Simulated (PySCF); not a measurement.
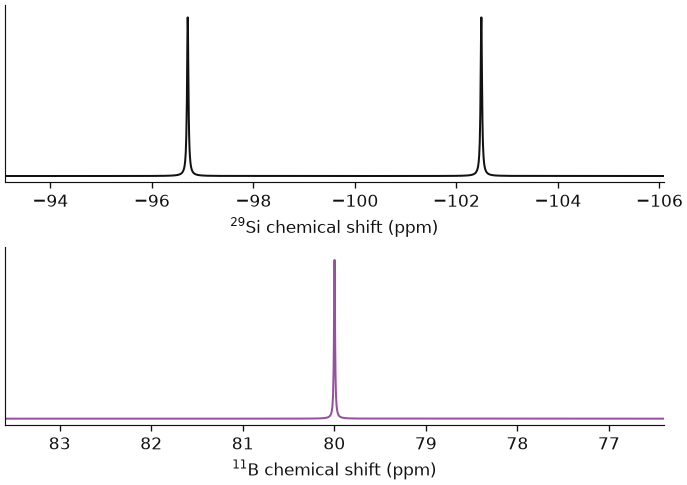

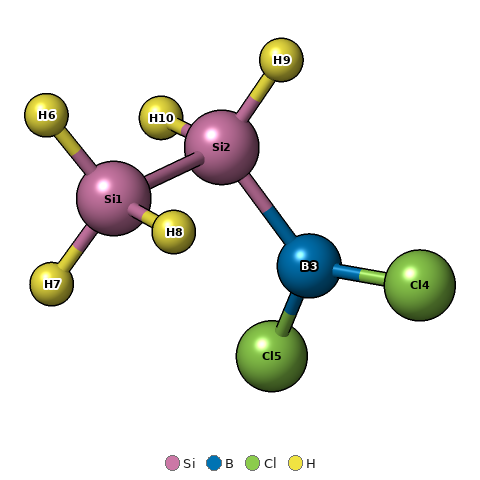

Spectrum and numbered structure of BSi₂H₅Cl₂, SMILES [SiH3][SiH2]B(Cl)Cl. GIAO shifts, PBE0/pcSseg-1 (IEF-PCM dichloromethane) in PySCF, at a PBE0-D3(BJ)/def2-SVP geometry (no frequency check), against TMS for ²⁹Si and BF₃.OEt₂ for ¹¹B computed at the same level. fully decoupled, line heights follow the number of nuclei, widths are arbitrary (no quadrupolar broadening); values of one conformer, averaged over methyl-type rotors and exact or near symmetry; other conformers aren't averaged in.

Which atoms give which ²⁹Si line?

| δ (ppm) | nuclei | atoms |
| --- | --- | --- |
| −96.7 | 1 | Si2 |
| −102.5 | 1 | Si1 |

Where does the ¹¹B line lie?

At 80.0 ppm (B3).

Time and hardware: the PBE0/pcSseg-1 NMR shielding run behind this (10 atoms in its input) took 30 s of wall time on one thread (processor not recorded).
